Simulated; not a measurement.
# Sb monolayer: phonons and vibrational spectra, part 2 of 2

Aim: the phonons of Sb monolayer at a cell relaxed beforehand at this level. After the zone centre comes a 3×3×1 q mesh on a 9×9×1 k mesh.

DFT PBE, scalar-relativistic, plane waves, PAW.

So far. Step 2 (Zone-centre response): Before it was imposed, the acoustic sum rule was missed by 2.7e-5 eV/Å² and the charge sum rule by 0.0073 e. Small misses are needed for a sound result but don't prove that mesh and cutoff are converged. The lowest optical mode is real, 159 cm⁻¹.

### 3. The dispersion

Stability and thermal properties need the whole zone. Linear response on a 3×3×1 q mesh gives force constants as far as a supercell of that size would, and the tensors from the zone-centre run are typed in so that the long-range dipole term is interpolated apart.

File input.yaml:

```yaml
crystal:
  lattice:
    - [4.1231052764, 0.0, 0.0]
    - [-2.0615526382, 3.5707139118, 0.0]
    - [0.0, 0.0, 27.08]
  atoms:
    - { symbol: Sb, position: [0.3333333333, 0.6666666667, 0.3994385647] }
    - { symbol: Sb, position: [0.6666666667, 0.3333333333, 0.3391138725] }
  periodic: [true, true, false]
kpoints:
  mp_grid: { grid: [9, 9, 1] }
hamiltonian:
  xc: pbe
scf:
  occupations: { method: fixed }
output:
  eigenvalues: true
phonons:
  method: dfpt
  qmesh: [3, 3, 1]
  temperatures: { t_max: 1000, t_step: 50 }
  qpath:
    path:
      - [0.0, 0.0, 0.0]
      - [0.5, 0.0, 0.0]
      - [0.33333333, 0.33333333, 0.0]
      - [0.0, 0.0, 0.0]
    npoints: 10
  isolated: true
  non_analytic_term:
    high_frequency_dielectric_tensor: [[3.5873, 0.0, 0.0], [0.0, 3.5873, 0.0], [0.0, 0.0, 1.167]]
    born_effective_charges:
      - { species: Sb, tensor: [[0.0, 0.0, 0.0], [0.0, 0.0, 0.0], [0.0, 0.0, 0.0]] }
      - { species: Sb, tensor: [[0.0, 0.0, 0.0], [0.0, 0.0, 0.0], [0.0, 0.0, 0.0]] }
    source: "zone-centre run at this cell"
```

Command:

```console
> dft run input.yaml --threads 8 --pin off --max-ram 14336MiB --backend cpu --events-out ev --progress --plain --runs-dir out
```

Numbers of over 12 decimals in the logs are rounded to 6 here.

The log of the run:

```text
[...]
Crystal: 2 atoms, lattice volume = 398.683 Å³
Basis set: ecut = 420 eV, 7687 PW (Γ), exchange–correlation on 60×60×384 points (8 copies of the dense FFT grid, shifted against one another)
Bands: 19, of which v1, the nominal top of the filled ones, is band 15 counted from 1 (14 counted from 0)
Symmetry: 12 space group operations
k-points: 12 of 81 (irreducible under 6 space group operations, time reversal used)
[...]
SCF iter   1: F=—  HF=-12968.820674 eV  |F-HF|=—  |Δ(HF+E_count)|=         —  Δρ=6.45e-4  dr2=3.32e-3  ethr=1.77e-3  ⟨swp⟩=7.2  Hψ=1202  notcnv=0  defer=20
[...]
SCF iter   8: F=-12968.821427 eV  HF=-12968.821427 eV  |F-HF|=2.18e-11  |Δ(HF+E_count)|=  2.26e-10  Δρ=3.92e-8  dr2=3.09e-12  ethr=1.00e-12  ⟨swp⟩=23.9  Hψ=2324  notcnv=0
SCF 1 converged in 8 iterations: F = -12968.821427 eV  dr2 = 3.09e-12
[...]
NSCF: frozen V_eff on 12 k-points
[...]
DFPT response loops at q = (0, 0, 0) (fractional): preconditioner auto → none (the input reference at scf.mixing.eps_inf says where Resta's filter doesn't serve); β = 0.50; Broyden in place of MSR1
[...]
SCF converged after 8 iterations
Free energy (F): -12968.821427 eV
[...]
Internal energy: -12968.821427 eV  (E = F + TS)
E sigma→0 (E₀):  -12968.821427 eV
Fermi energy:    -4.845335 eV
[...]
--- Band table (eV; the first three rows and the last of 12) ---
  k-point 0: bands = [... 11 lower, -11.1337, -5.4164, -4.8453, -4.8453, -3.2611, -2.0511, -2.0511, -0.5316]
  k-point 1: bands = [... 11 lower, -11.1343, -5.9179, -5.3659, -5.1252, -2.7635, -2.0004, -1.7851, -0.3602]
  k-point 2: bands = [... 11 lower, -11.2449, -7.1996, -5.6556, -5.3333, -3.3570, -1.4004 (-1.4004°), -1.3457, -0.0380]
  k-point 11: bands = [... 11 lower, -13.2926, -8.3245, -6.6192, -6.6192, -3.3032, -1.2335, -1.2335, 1.8056]
  ° read free of the cell's end (the report's vacuum.weakly_bound_levels)
--- Phonons (Γ-DFPT): 4 representative perturbations + reference (Σ response iterations 16) ---
  ASR residual: 4.977e-5 → 0.000e0 eV/Å²; symmetrization residual: 4.113e-6 eV/Å²
[...]
ASR residual per site (eV/Å²): 4.98e-5 4.96e-5
  Γ frequencies (cm⁻¹): 0.00 0.00 0.00 158.96 158.96 198.40
  non-analytic LO–TO correction: not included (the crystal's symmetry clears its Born effective charges)
--- Phonons (arbitrary-q DFPT): 3 irreducible q on the 3×3×1 mesh ---
  q = [0.0000, 0.0000, 0.0000] (star 1, of the zone-centre solve; hermiticity 9.33e-7, symmetrization 7.08e-13, taken by the last average 4.03e-16): -0.00 -0.00 0.00 158.96 158.96 198.40
  q = [0.0000, 0.3333, 0.0000] (star 6, 6 solved perturbations on 45 of 81 k-point pairs; hermiticity 4.33e-6, symmetrization 6.50e-10, taken by the last average 1.02e-6): 24.45 36.48 62.23 151.38 156.04 177.67
  q = [0.3333, 0.3333, 0.0000] (star 2, 4 solved perturbations in 128 linear systems a pass and spin channel, the states on 45 of 81 k-point pairs; hermiticity 3.11e-7, symmetrization 2.74e-7, taken by the last average 3.03e-7): 42.54 42.54 68.78 148.21 159.52 159.52
  sum rule: each row above includes the acoustic sum rule's correction from the zone centre's row sums; it moved no ω² by more than (0.33 cm⁻¹)²
  mesh force constants: q→R imaginary residual 0.00e0; ASR residual 4.977e-5 → 0.000e0 eV/Å²; symmetrization residual 7.105e-15 eV/Å²
  interpolated dispersion: 31 rows × 6 modes
  density of states and harmonic sums: on the 18×18×1 q-mesh, interpolated from the force constants of a 3×3×1 supercell (no non-analytic term)
  largest difference from the sums on the solved wave vectors: F 1.10e-1 eV, S 1.38e-4 and C_V 2.79e-5 eV/K
  zero-point energy: 0.037566 eV/cell   skipped modes (ω ≤ 0): 3   left out of the sums: 1.54e-3 of the cell's modes: C_V's classical limit lies that fraction below 3 k_B per atom; for a crystal, a wire or a layer, F and S can be off by more, and a phonons.interpolated_qmesh denser along its periods is the remedy for the sampling
```

Wall time 60 s (8 threads of Arm Neoverse V1, shared host); peak memory 1.6 GiB.

Numbers from this step:

```
sum-rule residual before enforcement                       : 4.98e-5 eV/Å²
lowest frequency on the path                               : 0 cm⁻¹
highest frequency on the path or at a solved wavevector    : 198.4 cm⁻¹
mean frequency                                             : 101.1 cm⁻¹
lowest mode on the q mesh (acoustic modes at Γ apart)      : 24.45 cm⁻¹
zero-point energy per atom                                 : 18.78 meV
heat capacity at 300 K                                     : 24.25 J/(mol atoms K)
vibrational entropy at 300 K                               : 50.21 J/(mol atoms K)
edges of the widest gap between branches, on path and mesh : 68.8, 148.2 cm⁻¹
```

Frequencies (cm⁻¹) solved at each irreducible wavevector; negative means imaginary. Frequencies by wavevector, by row:

```tsv
q in reciprocal lattice units	star	mode 1	mode 2	mode 3	mode 4	mode 5	mode 6
0 0 0	1	0	0	0	159	159	198.4
0 0.3333 0	6	24.4	36.5	62.2	151.4	156	177.7
0.3333 0.3333 0	2	42.5	42.5	68.8	148.2	159.5	159.5
```

Interpolated from a 3×3×1 q mesh. Phonon branches along the path, in cm⁻¹:

```tsv
point	branch 1	branch 2	branch 3	branch 4	branch 5	branch 6
Γ	0	0	0	159	159	198
M	37	40	57	150	153	175
K	42	42	69	148	160	160
Γ	0	0	0	159	159	198
```

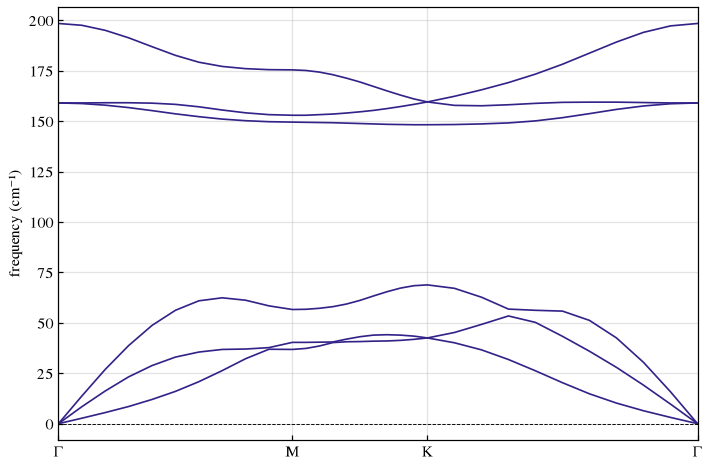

Phonon branches along the path.

The phonon density of states has structure finer than the step of the table below, so its rows give means over 10 cm⁻¹, whole bins alone (the curve runs from 1 to 199 cm⁻¹). Peaks (cm⁻¹: height): 39.0: 0.116, 59.0: 0.117, 149.0: 0.236, 159.0: 0.207, 175.0: 0.0877.

Tetrahedra on a 18×18×1 mesh, mean over bins of 2 cm-1. Interpolated from a 3×3×1 q mesh. The phonon density of states by wavenumber; means over each step:

```tsv
wavenumber (cm⁻¹)	phonon density of states (1/cm⁻¹/cell)
10	0.0204
20	0.0294
30	0.0451
40	0.0874
50	0.0386
60	0.0702
70	0.00562
80	0
90	0
100	0
110	0
120	0
130	0
140	0
150	0.106
160	0.100
170	0.0416
180	0.0346
190	0.0139
```

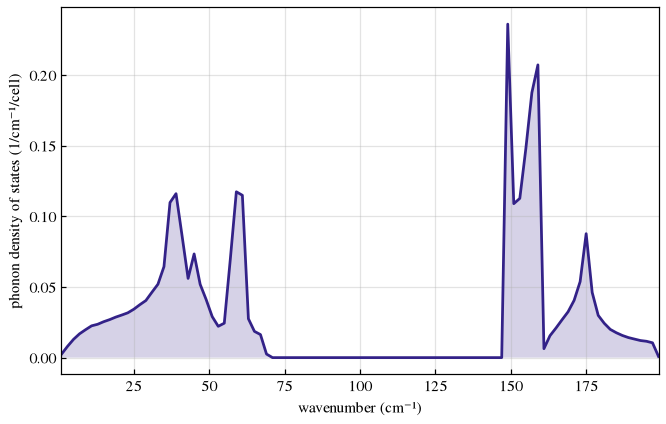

Phonon density of states against wavenumber.

Second derivatives of the energy by pair, one row for each kind of neighbour of each atom listed. Each entry sums the pair over the periodic images of the supercell that the q mesh stands for, and in a polar crystal it holds the long-range dipole part too. Force constants by pair, by row:

```tsv
atom	neighbour	distance (Å)	third of the trace (eV/Å²)	along the pair's line (eV/Å²)
Sb1	itself	0	6.303	–
Sb1	Sb	2.887	-2.12	-5.419
Sb1	Sb	4.123	0.0721	-0.2128
Sb1	Sb	5.033	-1.00e-4	7.00e-4
Sb1	Sb	6.507	-0.1166	-0.1525
Sb1	Sb	7.141	-0.0131	-0.0344
Sb2	itself	0	6.303	–
Sb2	Sb	2.887	-2.12	-5.419
Sb2	Sb	4.123	0.0721	-0.2128
Sb2	Sb	5.033	-1.00e-4	7.00e-4
Sb2	Sb	6.507	-0.1166	-0.1525
Sb2	Sb	7.141	-0.0131	-0.0344
```

Harmonic thermodynamic functions per atom, from the density of states. Interpolated from a 3×3×1 q mesh. Thermodynamic functions, by row:

```tsv
T (K)	F_vib (meV/atom)	S (J/mol-atom/K)	C_V (J/mol-atom/K)
0	18.78	0	0
100	5.49	25.2	20.14
200	-29.27	40.51	23.48
300	-76.6	50.21	24.25
400	-132.4	57.23	24.53
500	-194.7	62.72	24.66
600	-262.1	67.22	24.74
700	-333.8	71.04	24.78
800	-409.2	74.35	24.81
900	-487.8	77.27	24.83
1000	-569.2	79.89	24.84
```

Symmetry leaves 3 wavevectors to solve. The lowest mode among them, the acoustic zeros apart, lies at q = (0, 0.333, 0) and is real, 24.4 cm⁻¹.

### 4. Another isotope

An isotope changes the mass and not the force constants, so no new electronic calculation is needed; the shifts show which modes move this element.

The same force constants with the mass of Sb changed from 121.760 to 122.904 u (phonopy, no LO-TO term). Both lists are sorted by frequency. Modes under 3 cm⁻¹ are left out. Isotope shifts, by row:

```tsv
q	rank	natural mass (cm⁻¹)	changed mass (cm⁻¹)
0 0 0	4	159	158.2
0 0 0	5	159	158.2
0 0 0	6	198.4	197.5
0 0.3333 0	1	24.45	24.33
0 0.3333 0	2	36.48	36.31
0 0.3333 0	3	62.23	61.94
0 0.3333 0	4	151.4	150.7
0 0.3333 0	5	156	155.3
0 0.3333 0	6	177.7	176.8
0.3333 0.3333 0	1	42.54	42.34
0.3333 0.3333 0	2	42.54	42.34
0.3333 0.3333 0	3	68.78	68.45
0.3333 0.3333 0	4	148.2	147.5
0.3333 0.3333 0	5	159.5	158.8
0.3333 0.3333 0	6	159.5	158.8
```

With one element every mode shifts by -0.47 %.

### 5. What came out

```json
{
 "space group (within 0.01 Å)": "P-3m1",
 "area per atom": "7.36 Å²",
 "gap on the k-mesh": "1.31 eV",
 "highest optical mode at the zone centre (no LO-TO term)": "198 cm⁻¹",
 "lowest optical zone-centre mode": "159 cm⁻¹",
 "largest Born charge (third of the trace)": "0 e",
 "lowest mode on the q mesh (acoustic modes at Γ apart)": "24.4 cm⁻¹",
 "highest frequency on the path or at a solved wavevector": "198 cm⁻¹",
 "zero-point energy per atom": "18.8 meV",
 "heat capacity at 300 K": "24.3 J/(mol atoms K)",
 "vibrational entropy at 300 K": "50.2 J/(mol atoms K)",
 "imaginary modes on the 3×3×1 q mesh": "none"
}
```

The structure is a minimum as far as tested: no mode is imaginary at the 3 irreducible wavevectors of the 3×3×1 mesh, and the softest away from the acoustic zeros lies at 24 cm⁻¹. The optical modes at Γ span 159 to 198 cm⁻¹. No mode is infrared active. Averaged over orientations, the strongest Raman line at 532 nm and 300 K is at 159 cm⁻¹. The tensors are the static, non-resonant ones, while 532 nm light (2.33 eV) lies above the computed gap. On the path and the mesh, the widest gap between branches runs from 69 to 148 cm⁻¹. In a sheet or slab the interpolated bending branch near Γ is rough, since the rotational sum rule isn't imposed. Dielectric tensors refer to the cell with its vacuum. Spin-orbit coupling is left out, which can matter for the heavy elements here. The starting cell was built on a prototype and not taken from a measurement. These are harmonic frequencies at zero temperature: anharmonic shifts, linewidths and thermal expansion are left out.

[Logs are printed without paths, hosts, clocks, repeated set-up lines and the standing remarks that a program may print on its own settings, such as how far it seeks lower states.]

[Hosts, paths, dates, database ids (printed as entryN), source tags and the programs' standing remarks are cut or masked in the printed files.]
